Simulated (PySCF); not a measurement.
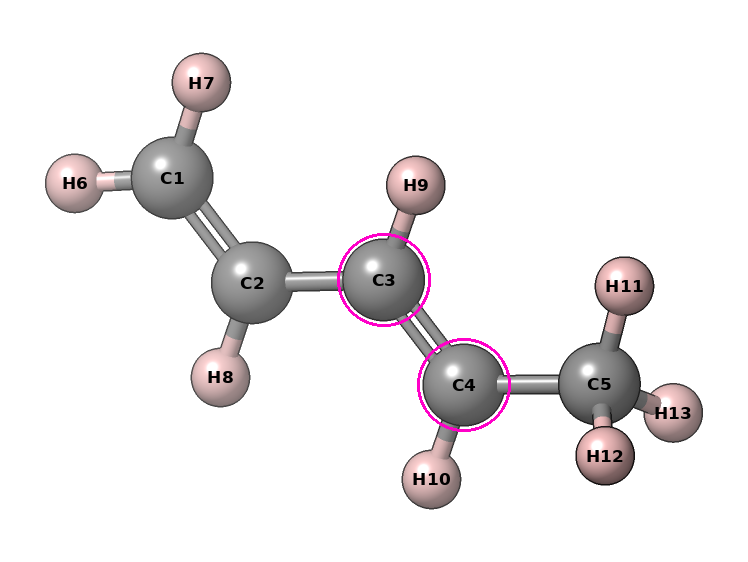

Distant atoms are faded towards the background colour. Circles mark the stereogenic atoms. Computed geometry: GFN2-xTB optimisation. No frequency run is at hand to confirm it as a minimum.

### Give the R/S and E/Z labels.

C3=C4: E.

### Give a SMILES with the stereochemistry.

C=C/C=C/C

Cost: the TDDFT CAM-B3LYP/def2-SVPD run behind this (13 atoms in its input) took 17 s (wall time) on one thread (processor not recorded).
